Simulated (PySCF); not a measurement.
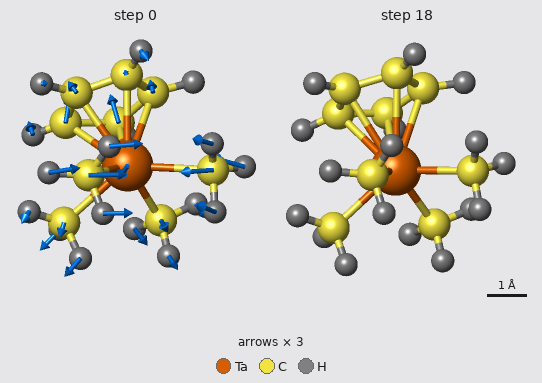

The structure of C9H17Ta before (left) and after (right) a relaxation, at one scale. The blue arrows give the displacements, 3 times their true length.

The picture is a ball-and-stick view, seen at a tilt.

The start comes from GFN1-xTB. Its atoms were then displaced at random by about 0.03 Å.

Theory: PBE0-D3(BJ)/def2-SVP geometry optimisation, gas phase in PySCF. 

Summarise the run.

Answer. Over 18 geometry steps the energy falls by 192.4 kJ/mol. An H atom moves most after the best rigid fit: 0.34 Å. By element the largest moves are H 0.34 Å, C 0.34 Å, Ta 0.21 Å. Near-neighbour distances that change, for instance: C–Ta 2.307 → 2.477 Å, C–Ta 2.348 → 2.504 Å, C–Ta 2.333 → 2.487 Å, C–Ta 2.294 → 2.449 Å. Bond angles that change, for instance: Ta–C–H 98.4° → 112.5°, Ta–C–H 131.3° → 117.6°, Ta–C–H 100.3° → 112.5°.

Timing: the PBE0-D3(BJ)/def2-SVP geometry optimisation behind this (27 atoms in its input) took 6.4 min of wall time on 2 threads of Intel Xeon 6975P-C, with a peak memory of 1.5 GiB. The host was shared, so the time is rough.
